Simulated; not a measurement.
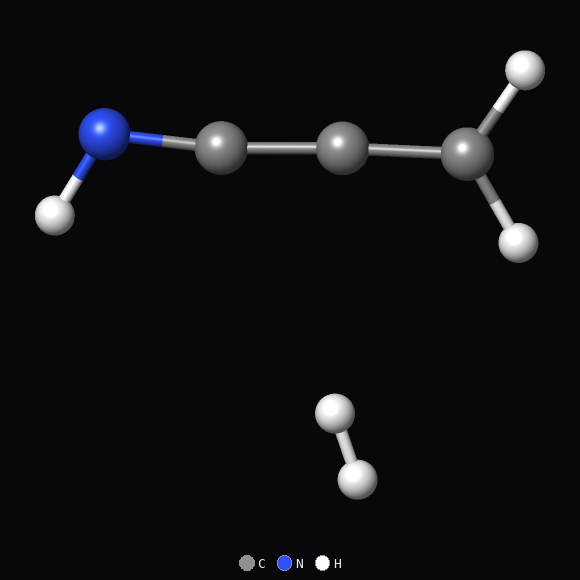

Computed geometry: PBE0-D4/def2-TZVP optimisation. No frequency run is at hand to confirm it as a minimum. Method: RKS PBE0-D4/def2-TZVP.

What is the dispersion correction?

−9.8 kJ/mol.

What is the dipole moment?

1.85 D.

The PBE0-D4/def2-TZVP run behind this (9 atoms in its input) took 43 s (wall time) on 2 threads of Arm Neoverse V1. The host was shared, so the time is rough. The program was a development build.
